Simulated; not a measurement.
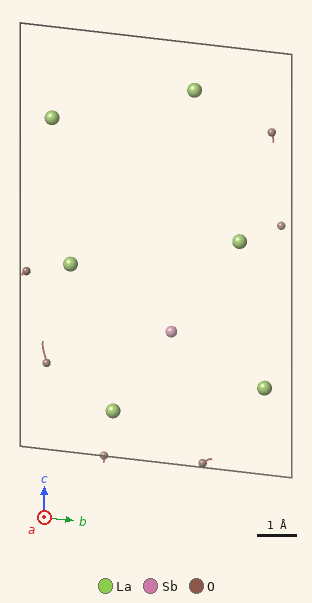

Molecular dynamics of a defect cell of composition La₆SbO₆ (13 atoms in the cell), 30 fs long. Lines trace each atom's path, in the colour of its element; spheres stand at the starting positions. Seen along the a axis in the simulation cell.

These are results of an electronic-structure code, DFT, PAW plane waves, PBE, not measurements. Settings: plane-wave cutoff 420 eV; k-point mesh 4 × 2 × 2; Fermi-Dirac smearing 0.05 eV; Nosé-Hoover thermostat (NVT); set temperature 1200 K; time step 1 fs.

Input
```yaml
crystal:
  lattice:
    - [-0.039938, 4.27385, -0.038546]
    - [7.190821, -2.204328, 0.089735]
    - [-1.195278, 2.248745, -11.053818]
  atoms:
    - { symbol: La, position: [0.601502, 0.807871, 0.543579] }
    - { symbol: La, position: [0.336211, 0.185321, 0.444031] }
    - { symbol: La, position: [0.608444, 0.341905, 0.108916] }
    - { symbol: La, position: [0.352292, 0.641944, 0.888818] }
    - { symbol: La, position: [0.18558, 0.117467, 0.784561] }
    - { symbol: La, position: [0.891779, 0.899452, 0.204319] }
    - { symbol: Sb, position: [0.14324, 0.556575, 0.312265] }
    - { symbol: O, position: [0.20998, 0.961089, 0.59242] }
    - { symbol: O, position: [0.793334, 0.023254, 0.415362] }
    - { symbol: O, position: [0.430606, 0.097255, 0.204045] }
    - { symbol: O, position: [0.553581, 0.925966, 0.810432] }
    - { symbol: O, position: [0.160498, 0.308618, 0.001198] }
    - { symbol: O, position: [0.816786, 0.671724, 0.010121] }
kpoints:
  mp_grid: { grid: [4, 2, 2] }
magnetization:
  spin_polarized: false
scf:
  occupations: { method: fermi_dirac, width: 0.05 }
hamiltonian:
  pseudopotentials: { kind: paw }
  xc: pbe
basis:
  ecutwfc: 420
md:
  timestep: 1.0
  n_steps: 30
  ensemble: nvt_nose_hoover
  temperature: 1200.0
  initial_velocities: maxwell_boltzmann
  seed: 229537
```

Launched with:
```bash
dft run input.yaml --threads 2 --pin off --max-ram 2560MiB --backend cpu --events-out ev --progress --plain --runs-dir out
```

What do the traces tell about the motion?

Root-mean-square distances from the starting positions over the second half, with the common drift of all atoms taken out: O 0.30 Å, La 0.10 Å, Sb 0.03 Å. The run lasts only 30 fs, too short to tell vibration from diffusion. The conserved quantity stays between −0.03 and 0.014 meV per atom of its start. A straight-line fit has a slope that amounts to +0.04 meV per atom over 30 fs (under 0.1 % of the mean kinetic energy), and the ripple about it is under 0.1 % of the kinetic energy's fluctuation. With a drift under 2 % and a ripple under 7 %, the integration is accurate.

Limits of the set-up: the cell has an odd number of electrons but was run without spin polarisation; the k-point mesh is coarse for a cell with partly filled bands; the periodic images lie only 4.3 Å apart, so the values are limited by the cell's size.

The run took 8.8 min on 2 threads of Arm Neoverse N1 (shared host), peak memory 0.9 GiB.
